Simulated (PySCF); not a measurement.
# Run report: B2H2ClOF, NMR shielding calculation

System: B2H2ClOF.
Method: GIAO r2SCAN/def2-SVP NMR shielding, non-relativistic, gas phase (PySCF 2.14.0).

The run did not end well. The geometry comes from this level: GFN2-xTB, altered.

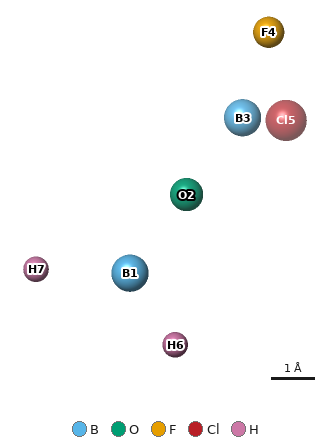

*The input geometry (ball-and-stick view, seen at an oblique angle; atoms are numbered from 1 in the order of the input). Sticks are drawn by distance; a stretched bond gets none, so the picture shows separate pieces.*

## Input
```
{"job": {"kind": "nmr", "xc": "r2SCAN", "basis": "def2-SVP", "pop": true, "scf": {"max_cycle": 64}}, "charge": 0, "multiplicity": 1}
B      2.584443    -0.064347    -0.231631
O      0.123935     0.085855     0.033723
B     -2.311050     0.200580     0.275144
F     -3.362144     2.141659     1.499405
Cl    -4.317709    -2.097624    -0.937344
H      3.524181     0.858999    -2.018881
H      3.764644    -1.115854     1.328404
```

The first line tells a small driver script what to run in PySCF; the rest is the geometry in Å.

Command:
```bash
OMP_NUM_THREADS=1 python <driver script> task.json out
```

## The program's output
```
final grid: 67720 points
cycle   1  E = -683.2411912539  dE =  1.157e+00  |g| = 1.753e+00  |ddm| = 1.725e+00
cycle   2  E = -647.0019720614  dE =  3.624e+01  |g| = 5.178e+00  |ddm| = 1.418e+01
cycle   3  E = -678.6084188683  dE = -3.161e+01  |g| = 2.426e+00  |ddm| = 1.376e+01
cycle   4  E = -662.5524834889  dE =  1.606e+01  |g| = 4.564e+00  |ddm| = 5.386e+00
cycle   5  E = -680.7937325887  dE = -1.824e+01  |g| = 2.295e+00  |ddm| = 4.090e+00
cycle   6  E = -677.2673234818  dE =  3.526e+00  |g| = 3.778e+00  |ddm| = 3.011e+00
cycle   7  E = -682.7589382800  dE = -5.492e+00  |g| = 2.216e+00  |ddm| = 2.067e+00
cycle   8  E = -675.6684966380  dE =  7.090e+00  |g| = 2.787e+00  |ddm| = 3.489e+00
cycle   9  E = -680.6831747766  dE = -5.015e+00  |g| = 2.350e+00  |ddm| = 1.974e+00
cycle  10  E = -682.5295600998  dE = -1.846e+00  |g| = 2.249e+00  |ddm| = 2.662e+00
[... 44 cycles left out ...]
cycle  55  E = -680.4902065439  dE =  2.787e+00  |g| = 2.495e+00  |ddm| = 3.022e+00
cycle  56  E = -683.8361755167  dE = -3.346e+00  |g| = 1.582e+00  |ddm| = 2.459e+00
cycle  57  E = -681.5198217552  dE =  2.316e+00  |g| = 3.028e+00  |ddm| = 1.731e+00
cycle  58  E = -678.2351228911  dE =  3.285e+00  |g| = 3.769e+00  |ddm| = 3.212e+00
cycle  59  E = -682.9333771133  dE = -4.698e+00  |g| = 2.040e+00  |ddm| = 2.313e+00
cycle  60  E = -684.3459865645  dE = -1.413e+00  |g| = 8.410e-01  |ddm| = 1.980e+00
cycle  61  E = -684.1484917621  dE =  1.975e-01  |g| = 1.204e+00  |ddm| = 2.452e+00
cycle  62  E = -675.8328250217  dE =  8.316e+00  |g| = 2.484e+00  |ddm| = 3.791e+00
cycle  63  E = -683.5034824197  dE = -7.671e+00  |g| = 1.122e+00  |ddm| = 3.803e+00
cycle  64  E = -677.6878517365  dE =  5.816e+00  |g| = 2.485e+00  |ddm| = 3.630e+00
SCF not converged, last energy = -677.6878517365
```

## What the run reported

- outcome: not converged
- total energy: −677.687852 hartree
- HOMO: −5.71 eV
- LUMO: −5.54 eV
- dipole moment: 150.43 D
- hardware: 1 CPU thread, shared host
- wall time: 16 s
- peak memory: 0.43 GiB

## Diagnosis

Some settings of this run were drawn to be unusual or wrong. The run did not converge. At least one of its steps failed, so the values that rest on that step are not results.

Hardware: one thread of Arm Neoverse V1. The machine was shared with other jobs.
